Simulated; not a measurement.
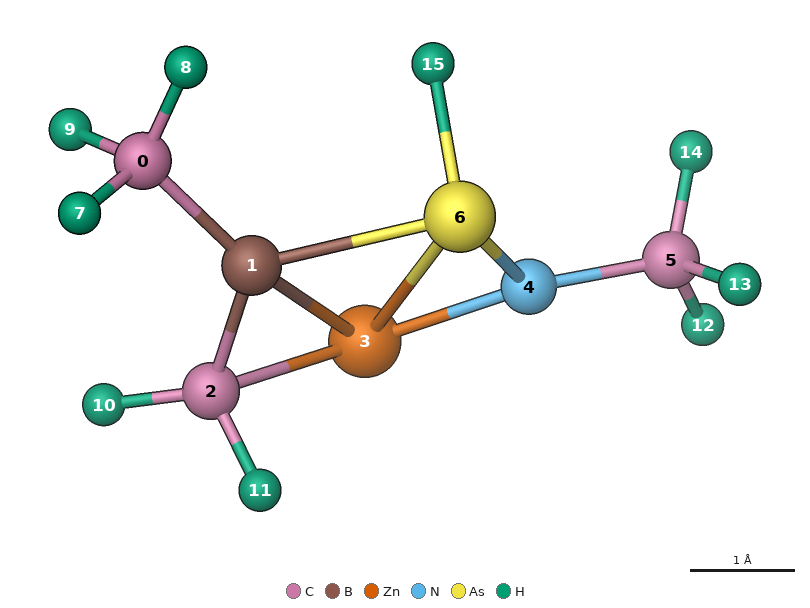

The structure as it stands in the input. Atoms are numbered from 0, in the order of the input.

Input file:

```yaml
crystal:
  periodic: [false, false, false]
  atoms:
    - {symbol: C, position_ang: [0.907726, -2.483509, -0.010475]}
    - {symbol: B, position_ang: [0.869391, -0.929076, -0.229338]}
    - {symbol: C, position_ang: [1.312282, -0.265881, -1.532651]}
    - {symbol: Zn, position_ang: [-0.328958, 0.868463, -1.420245]}
    - {symbol: N, position_ang: [-0.762738, 1.534577, 0.238603]}
    - {symbol: C, position_ang: [-1.633404, 2.487813, 0.868235]}
    - {symbol: As, position_ang: [0.023940, 0.213204, 1.299639]}
    - {symbol: H, position_ang: [1.950643, -2.822286, 0.003790]}
    - {symbol: H, position_ang: [0.422444, -2.840684, 0.899947]}
    - {symbol: H, position_ang: [0.445586, -2.993751, -0.863907]}
    - {symbol: H, position_ang: [1.578445, -0.884863, -2.385147]}
    - {symbol: H, position_ang: [1.960503, 0.615961, -1.459057]}
    - {symbol: H, position_ang: [-1.844819, 3.315690, 0.184673]}
    - {symbol: H, position_ang: [-1.170486, 2.917757, 1.766851]}
    - {symbol: H, position_ang: [-2.600905, 2.063868, 1.175863]}
    - {symbol: H, position_ang: [-1.129640, -0.797293, 1.463199]}
basis:
  gaussian: {orbitals: def2-SVP}
hamiltonian: {xc: {name: r2SCAN}, dispersion: d4}
md: {timestep: 0.5 fs, n_steps: 50, ensemble: nvt_langevin, temperature: 500, initial_velocities: maxwell_boltzmann, friction: 0.01, seed: 364}
```

Command:

```sh
dft run in.yaml --threads 2 --pin off --events-out ev --progress --plain --max-ram 32768MiB --backend cuda --devices 0, --max-vram 18GiB
```

Output (its end):

```
mean field -114662.30741434 eV, -4213.7620765738 hartree, gradient 1.8e-5 eV, S^2 0.000000; 0 other end points of the search recorded, 0 dependent functions left out
the calculation of the forces begins
reference -114662.30742962 eV, -4213.7620771351 hartree; 51, 51 occupied and 127, 127 virtual orbitals, 2043 factors
2043 factors; their error is unknown
mean field -114662.30741435 eV, -4213.7620765738 hartree, gradient 2.0e-5 eV, S^2 0.000000; 1 other end points of the search recorded, 0 dependent functions left out
the calculation of the forces begins
reference -114662.30742962 eV, -4213.7620771351 hartree; 51, 51 occupied and 127, 127 virtual orbitals, 2043 factors
md step    50: t =    25.00 fs  T =   311.1 K  F+E_penalty+E_count = -114662.42656710 eV  E_kin = 0.643403 eV  (33 SCF iters, 3 dispersion substeps)
Total energy: -114662.42658238 eV, -4213.7664559182 hartree
Atom 0 at     0.792216    -2.409420    -0.110848 Å, force     1.049002     0.295219    -1.309885 eV/Å
Atom 1 at     0.980370    -0.836268    -0.280407 Å, force    -0.701409    -0.653829     0.321442 eV/Å
Atom 2 at     1.406001    -0.118469    -1.550663 Å, force     0.325276     0.656956    -0.050711 eV/Å
Atom 3 at    -0.313377     0.823754    -1.390683 Å, force    -0.371156     0.349075     0.341898 eV/Å
Atom 4 at    -0.834536     1.492862     0.241726 Å, force     0.431405    -0.448409     0.430837 eV/Å
Atom 5 at    -1.511186     2.580969     0.879578 Å, force     1.231158     1.048983    -1.006468 eV/Å
Atom 6 at     0.072696     0.231253     1.325678 Å, force    -0.635781    -0.460960    -0.403086 eV/Å
Atom 7 at     1.749867    -2.887952     0.141280 Å, force     0.331531     0.028205     0.036116 eV/Å
Atom 8 at     0.114267    -2.710027     0.657264 Å, force    -0.858088    -0.272767     0.709998 eV/Å
Atom 9 at     0.519389    -2.895340    -1.076760 Å, force    -0.064522     0.196769     0.303610 eV/Å
Atom 10 at     1.671770    -0.576129    -2.500629 Å, force     0.165470    -0.510673    -0.114828 eV/Å
Atom 11 at     1.924568     0.865724    -1.460616 Å, force    -0.065800    -0.229350     0.095020 eV/Å
Atom 12 at    -1.741386     3.290460     0.061997 Å, force     0.061158     0.389210     0.363585 eV/Å
Atom 13 at    -0.923356     3.094800     1.683983 Å, force     0.124258    -0.105116    -0.502662 eV/Å
Atom 14 at    -2.446153     2.393560     1.342098 Å, force    -1.633847    -0.866048     0.694270 eV/Å
Atom 15 at    -1.051599    -0.906327     1.422677 Å, force     0.611344     0.582738     0.090862 eV/Å
Dipole moment:    -0.054954     0.080804    -0.574307 e Å
```

The run converged.

Run time: the run behind this (16 atoms in its input) needed 2.8 min (wall time) on one NVIDIA H100 GPU, with 2 threads of AMD EPYC 7R13. The host and GPU were shared, and the program was a development build.
